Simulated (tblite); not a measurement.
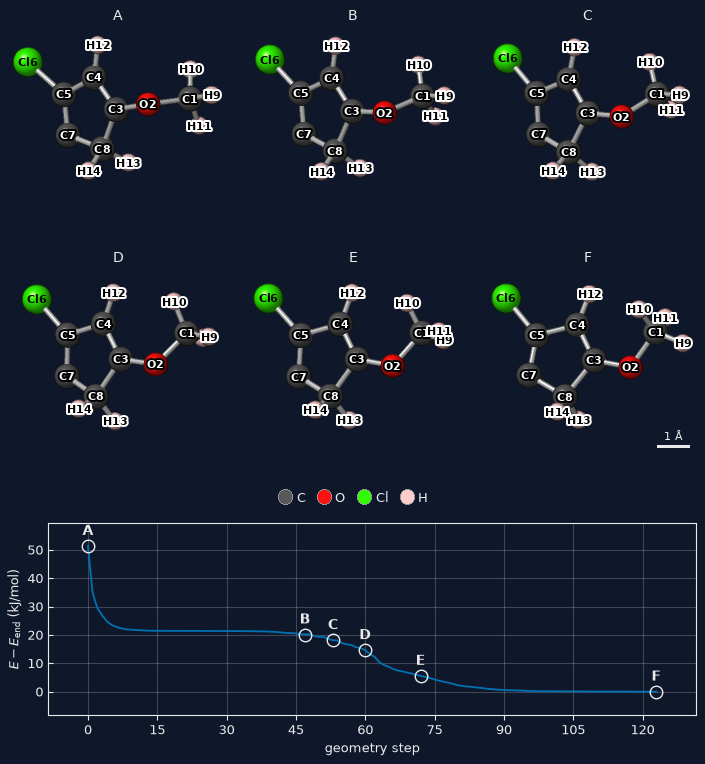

Frames of a relaxation of C6H6ClO (multiplicity 2), marked on the history of the run. Style: ball-and-stick. Shown at a tilt.

Level of theory: tblite 0.8.0, GFN2-xTB geometry optimisation, gas phase. 

> What happens along the run?

The largest move after the best rigid fit is that of H11, 1.63 Å. Largest moves by element: H 1.63 Å, O 0.99 Å, C 0.56 Å, Cl 0.35 Å. Among the contacts that change: C5–Cl6 1.775 → 1.706 Å, O2–C3 1.388 → 1.345 Å, C3–C8 1.470 → 1.511 Å, C1–H9 1.125 → 1.088 Å. Bond angles that change, for instance: O2–C3–C4 122.0° → 131.2°, O2–C3–C8 126.6° → 118.6°, C7–C8–H14 106.2° → 113.0°. Groups turn about O2–C3 by about 95°. After 123 geometry steps the energy has fallen by 51.3 kJ/mol. The run took 0.66 s on 1 thread of Arm Neoverse V2 (shared host). From step 0 to 47: H11 moves most (0.37 Å), energy −31.2 kJ/mol. From step 47 to 53: H11 moves most (0.24 Å), energy −1.99 kJ/mol. From step 53 to 60: H11 moves most (0.44 Å), energy −3.51 kJ/mol. From step 60 to 72: H12 moves most (0.42 Å), energy −9.08 kJ/mol. From step 72 to 123: H atoms move most (0.49 Å), energy −5.55 kJ/mol.

```tsv
step	E − E(0), kJ/mol
0	0.00
1	-16.44
2	-21.73
3	-24.26
4	-26.40
5	-27.70
6	-28.42
7	-28.93
8	-29.26
9	-29.46
10	-29.57
16	-29.88
22	-29.91
28	-29.95
34	-30.00
40	-30.22
46	-31.07
52	-32.78
58	-35.64
64	-41.90
69	-44.56
75	-47.02
81	-49.32
87	-50.40
93	-50.92
99	-51.19
105	-51.23
111	-51.28
117	-51.30
123	-51.33
```
